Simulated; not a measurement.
# STM images of Mo(111)

Constant-current images of Mo(111), simulated with r²SCAN, 18 × 18 k-points in the plane, at a sample bias of −0.5 V and +0.5 V. Heights count from the topmost atom.

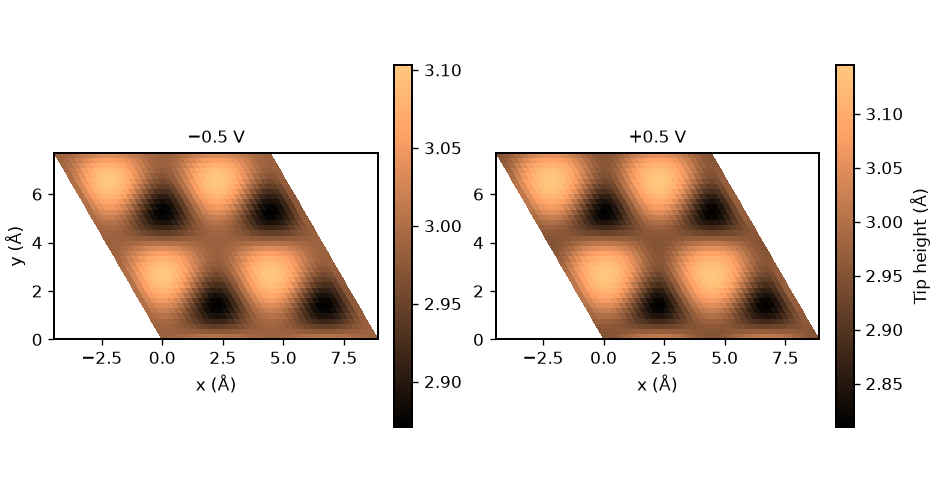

At −0.5 V, where electrons tunnel out of filled states of the sample, the tip stands highest over a Mo atom that lies 0.7 Å below the topmost atom, and its height varies by 0.23 Å. At +0.5 V, where electrons tunnel into empty states of the sample, the tip stands highest over a Mo atom that lies 0.7 Å below the topmost atom, and its height varies by 0.33 Å. Both polarities show the maximum at the same kind of site. The images rest on the density of states at the tip's centre (Tersoff–Hamann), without a real tip's shape or forces.

The run (SCF and DOS, r2SCAN, Mo, 10 atoms, k-mesh 18×18×1, cutoff 500 eV) took 90 s on 4 threads of Intel Xeon Platinum 8488C (Sapphire Rapids), shared host.
